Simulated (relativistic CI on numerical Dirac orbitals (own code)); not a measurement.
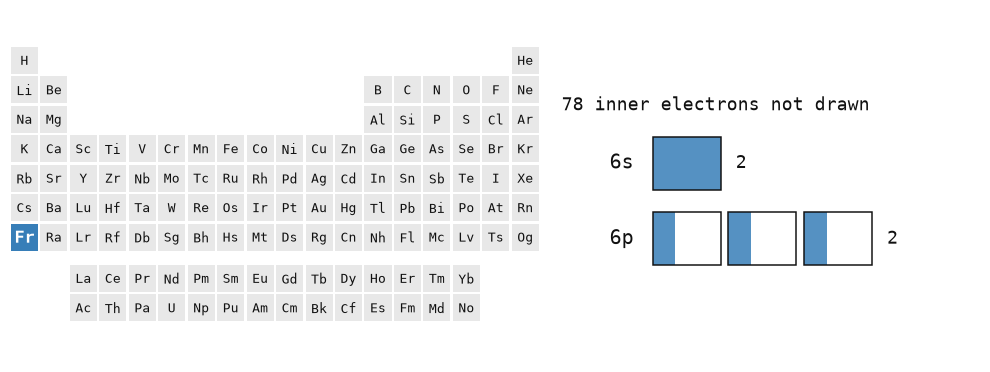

**Figure 1.** Left, the place of francium in the periodic table; right, the outer shells of the leading configuration of the lowest level: a box for each of the 2l + 1 orbitals, shaded by the share of the shell that is filled, with the electron count at the right.

## Relativistic CI calculation for Fr⁵⁺

- system: Fr⁵⁺.
- method: non-relativistic limit (c times 1000) of the Dirac-Coulomb CI, KLI orbitals optimised for each configuration, valence Slater integrals scaled by 0.85, P86 correlation energy added to each configuration (relativistic CI on numerical Dirac orbitals, in-house)

## Key numbers

- outcome: converged
- lowest level: 6s² 6p² ³P₀
- first excited level: 6s² 6p² ³P₁, 0 cm⁻¹
- levels computed: 5984
- SCF iterations: 443
- hardware: 1 thread of Intel Xeon @ 2.50GHz (Skylake/Cascade Lake), 128 GiB of memory available, shared host
- wall time: 11 s

## Remarks

Relativity is left out, which matters for an atom this heavy. To bear in mind: configurations can be misplaced by up to about 7 % of their energy; low levels that differ in the count of f electrons can be misplaced by several ten thousand cm⁻¹; only a limited list of configurations is included, so lower levels can be missing.

## Input file
```
atom Fr  Z=87  charge=5  electrons=82
nucleus A=223  rms_radius_fm=5.6951
hamiltonian dirac-coulomb  breit=off  qed=off  c_scale=1000
orbitals kli  potential=per-configuration
slater_scale 0.85
correlation p86
mixing on
configurations
  [Xe] 4f14 5d10 6s2 6p2
  [Xe] 4f14 5d10 6s 6p3
  [Xe] 4f14 5d10 6s2 6p 6d
  [Xe] 4f14 5d10 6p4
  [Xe] 4f14 5d10 5f 6s2 6p
  [Xe] 4f14 5d10 6s2 6p 6f
  [Xe] 4f14 5d10 6s 6p2 6d
  [Xe] 4f14 5d10 6s2 6p 7s
  [Xe] 4f14 5d10 6s2 6p 7p
  [Xe] 4f14 5d10 6s2 6p 6g
  [Xe] 4f14 5d10 5f 6s2 6d
  [Xe] 4f14 5d10 6s 6p2 6f
  [Xe] 4f14 5d10 6s2 6p 7d
  [Xe] 4f14 5d10 6s2 6p 8s
  [Xe] 4f14 5d10 5f 6s 6p2
  [Xe] 4f14 5d10 6s 6p2 6g
  [Xe] 4f14 5d10 6s2 6p 8p
  [Xe] 4f14 5d10 6s 6p2 7s
  [Xe] 4f14 5d10 5g 6s2 6p
  [Xe] 4f14 5d10 6s 6p 6d2
  [Xe] 4f14 5d9 5f 6s2 6p2
  [Xe] 4f14 5d10 5f 6p3
  [Xe] 4f14 5d10 5f2 6s 6p
  [Xe] 4f14 5d10 6p3 7s
  [Xe] 4f14 5d10 6s2 6f 7s
  [Xe] 4f14 5d10 6p3 6d
  [Xe] 4f14 5d10 5f 6s2 7s
  [Xe] 4f14 5d10 5f2 6s2
  [Xe] 4f14 5d10 5f2 6s 6d
  [Xe] 4f14 5d10 6s2 6d2
  [Xe] 4f14 5d10 6s 6d3
  [Xe] 4f14 5d10 5f2 6p2
  [Xe] 4f14 5d10 5f2 6p 6d
  [Xe] 4f14 5d10 5f3 6p
  [Xe] 4f14 5d10 5f2 6p 6f
  [Xe] 4f14 5d10 5f2 6p 7s
  [Xe] 4f14 5d10 6s2 6f2
  [Xe] 4f14 5d10 6s 6d 6f2
  [Xe] 4f14 5d10 6p2 6d2
  [Xe] 4f14 5d10 6p 6d3
  [Xe] 4f14 5d10 5f 6p 6d2
  [Xe] 4f14 5d10 6p 6d2 6f
  [Xe] 4f14 5d10 6p 6d2 7s
  [Xe] 4f14 5d10 5g2 6s2
  [Xe] 4f14 5d10 5g2 6s 6d
  [Xe] 4f14 5d10 5f 6s 6p 6d
  [Xe] 4f14 5d10 5f 6s 6d2
  [Xe] 4f14 5d10 5f 6s 6d 6f
  [Xe] 4f14 5d10 5f 6s 6d 7s
  [Xe] 4f14 5d10 5f 6s2 6f
end
```

The run was one of a batch that the task file lists, launched with:
```bash
python <driver script> task.json out
```

The program writes its results to a structured record and prints no log; tables and figures of this report are taken from that record.

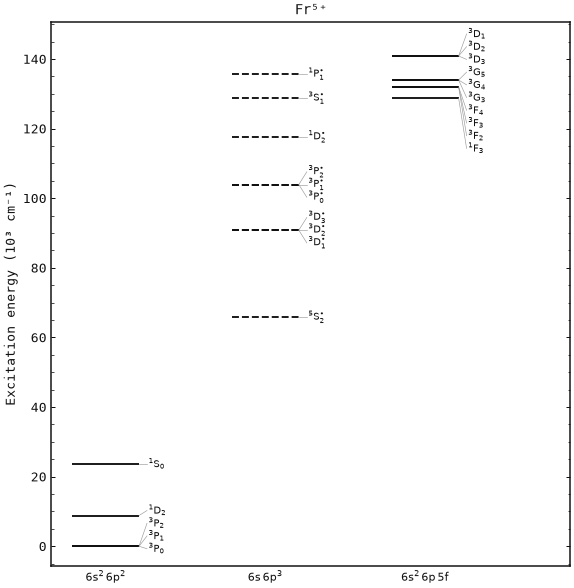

**Figure 2.** Level diagram of Fr⁵⁺. The lowest level is 6s² 6p² ³P₀. The first excited level, 6s² 6p² ³P₁, lies at 0.0121 cm⁻¹. The ground term spreads over 0.0362 cm⁻¹ in the order J = 0, 1, 2, a normal multiplet. The lowest level of opposite parity, 6s 6p³ ⁵S°₂, is at 65,700 cm⁻¹. The levels are close to LS coupling (mean leading weight 94 % in LS and 62 % in jj).

| Configuration | Level | E (cm⁻¹) | LS purity (%) |
| --- | --- | --- | --- |
| 6s² 6p² | ³P₀ | 0 | 97 |
| 6s² 6p² | ³P₁ | 0.0121 | 97 |
| 6s² 6p² | ³P₂ | 0.0362 | 97 |
| 6s² 6p² | ¹D₂ | 8,831 | 96 |
| 6s² 6p² | ¹S₀ | 23,600 | 96 |
| 6s 6p³ | ⁵S°₂ | 65,740 | 99 |
| 6s 6p³ | ³D°₁ | 90,830 | 92 |
| 6s 6p³ | ³D°₂ | 90,830 | 92 |
| 6s 6p³ | ³D°₃ | 90,830 | 92 |
| 6s 6p³ | ³P°₀ | 103,900 | 93 |
| 6s 6p³ | ³P°₁ | 103,900 | 93 |
| 6s 6p³ | ³P°₂ | 103,900 | 93 |
| 6s 6p³ | ¹D°₂ | 117,600 | 76 |
| 6s 6p³ | ³S°₁ | 128,700 | 95 |
| 6s² 6p 5f | ¹F₃ | 128,800 | 97 |
| 6s² 6p 5f | ³F₂ | 132,000 | 96 |
| 6s² 6p 5f | ³F₃ | 132,000 | 96 |
| 6s² 6p 5f | ³F₄ | 132,000 | 96 |
